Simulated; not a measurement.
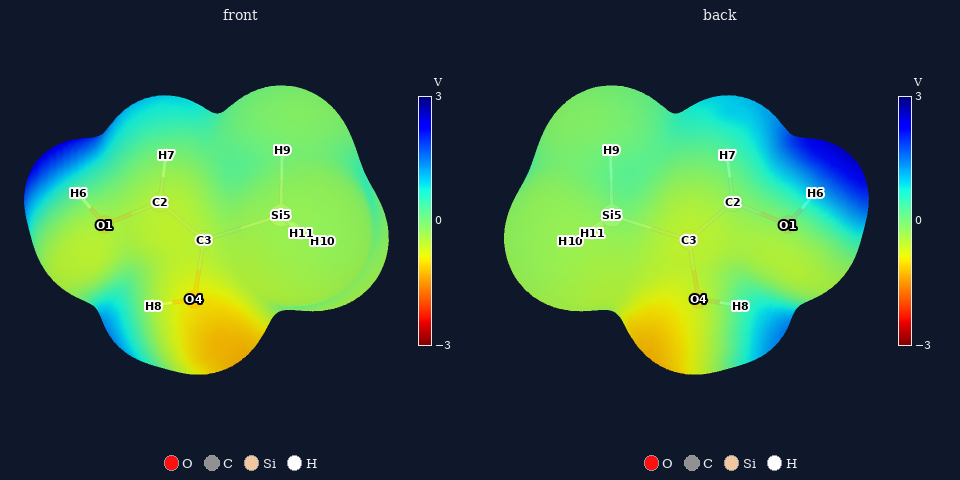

Figure 1: C2H6O2Si. The molecular electrostatic potential painted on the density surface at 0.001 e/bohr³, seen from the front and from behind; the colour scale runs from red (negative) to blue (positive).

Level of theory: RKS r2SCAN/def2-SVP.

```yaml
atoms:
  - { symbol: O, position_ang: [-1.1475, 0.3656, 1.9720] }
  - { symbol: C, position_ang: [-0.1856, 0.5182, 1.0051] }
  - { symbol: C, position_ang: [-0.2377, -0.2746, -0.0886] }
  - { symbol: O, position_ang: [-1.2314, -1.2059, -0.2350] }
  - { symbol: Si, position_ang: [1.0135, -0.1785, -1.4725] }
  - { symbol: H, position_ang: [-1.0178, 1.0180, 2.6688] }
  - { symbol: H, position_ang: [0.5923, 1.2715, 1.1576] }
  - { symbol: H, position_ang: [-1.8025, -1.1407, 0.5481] }
  - { symbol: H, position_ang: [1.9955, 0.8913, -1.1216] }
  - { symbol: H, position_ang: [0.3547, 0.1555, -2.7711] }
  - { symbol: H, position_ang: [1.7318, -1.4775, -1.6424] }
```

> Describe the electrostatic potential map.

The most negative region (about −1.3 V, or −30 kcal/mol for a unit charge) lies over O4, the most positive (about +2.5 V, or +58 kcal/mol for a unit charge) over H6. O4 is a likely acceptor of a hydrogen bond.

Timing: the r2SCAN/def2-SVP relaxation behind this (11 atoms in its input) took 16 s (wall time) on 2 threads of Intel Xeon Platinum 8488C (Sapphire Rapids), with a peak memory of 0.17 GiB. The command was `dft run input.yaml --threads 2 --pin off --max-ram 3072MiB --backend cpu --events-out ev --progress --plain --runs-dir out`. The host was shared with other jobs. The program was a development build.
